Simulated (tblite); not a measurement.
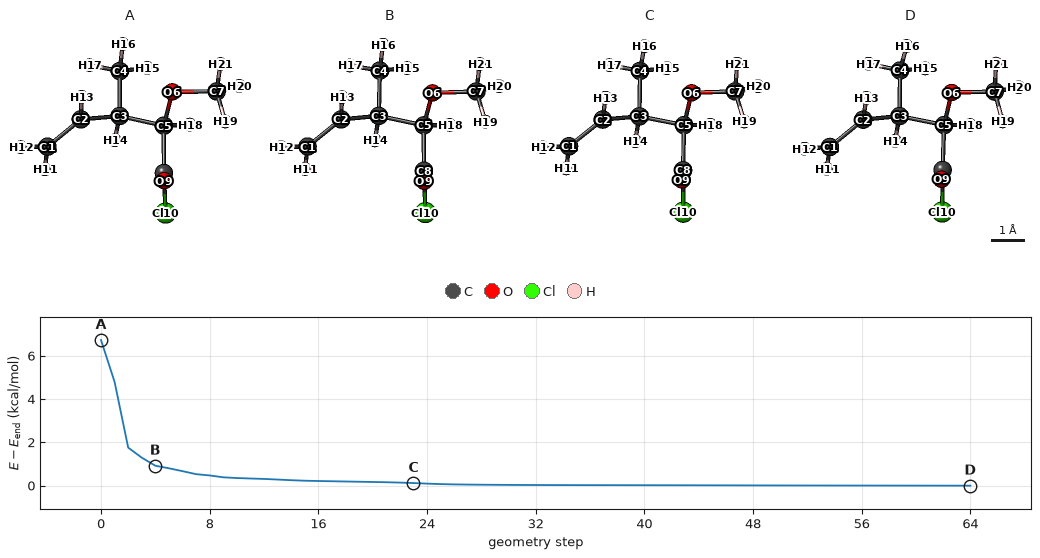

Frames of a relaxation of C₇H₁₁ClO₂, marked on the history of the run. A ball-and-stick model, seen at a tilt.

All numbers below come from tblite, GFN2-xTB geometry optimisation, gas phase. 

Question: Describe the path.

Answer: H13 moves most after the best rigid fit: 0.15 Å. By element the largest moves are H 0.15 Å, O 0.11 Å, Cl 0.11 Å, C 0.10 Å. Among the contacts that change: C8–O9 1.236 → 1.182 Å, C5–C8 1.556 → 1.511 Å, C8–Cl10 1.747 → 1.773 Å, C5–O6 1.426 → 1.400 Å. Among the angles between lasting bonds that change: C5–C8–O9 122.9° → 128.7°, O9–C8–Cl10 124.7° → 119.9°, O6–C5–C8 115.0° → 111.1°. After 64 geometry steps the energy has fallen by 6.73 kcal/mol. From step 0 to 4: C8 moves most (0.08 Å), energy −5.81 kcal/mol. From step 4 to 23: H13 moves most (0.11 Å), energy −0.80 kcal/mol. From step 23 to 64: H15 moves most (0.09 Å), energy −0.12 kcal/mol.

```tsv
step	E − E(0), kcal/mol
0	0.00
1	-1.94
2	-4.97
3	-5.44
4	-5.81
5	-5.93
6	-6.06
7	-6.20
8	-6.26
9	-6.34
10	-6.38
13	-6.45
16	-6.51
19	-6.55
21	-6.57
24	-6.64
27	-6.68
30	-6.69
33	-6.70
36	-6.71
38	-6.71
41	-6.71
44	-6.71
47	-6.72
50	-6.72
53	-6.72
55	-6.72
58	-6.73
61	-6.73
64	-6.73
```
